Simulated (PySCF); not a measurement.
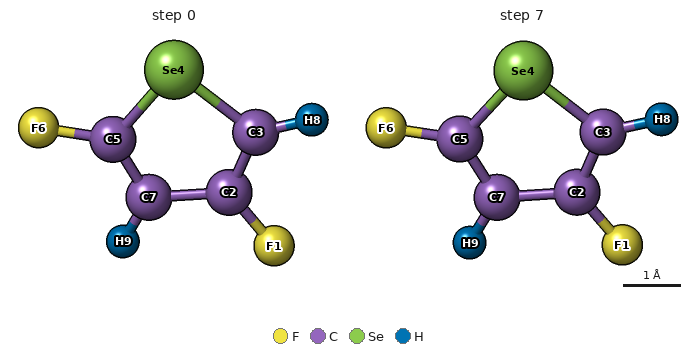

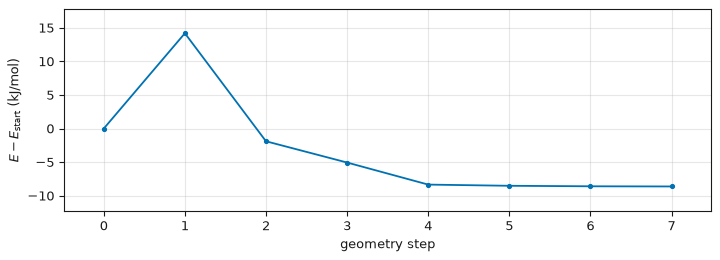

First and last geometry of a relaxation of C4H2F2Se, with the history of the run. Style: ball-and-stick. Shown at a tilt.

The start comes from GFN2-xTB. Its atoms were then displaced at random by about 0.01 Å.

Computed with PBE0-D3(BJ)/def2-SVP geometry optimisation, gas phase (PySCF 2.14.0, density-fitted response routines). 

### What do the curves and the structures tell?

It converged. H8 moves most after the best rigid fit: 0.034 Å. Largest moves by element: H 0.034 Å, Se 0.029 Å, C 0.021 Å, F 0.021 Å. Near-neighbour distances that change, for instance: C3–H8 1.043 → 1.088 Å, C3–Se4 1.901 → 1.863 Å, C7–H9 1.062 → 1.090 Å, C5–C7 1.342 → 1.358 Å. Bond angles that change, for instance: Se4–C5–C7 115.8° → 113.7°. Over 7 geometry steps the energy falls by 8.62 kJ/mol. The run took 120 s on 1 thread of AMD EPYC, with other jobs on the host.
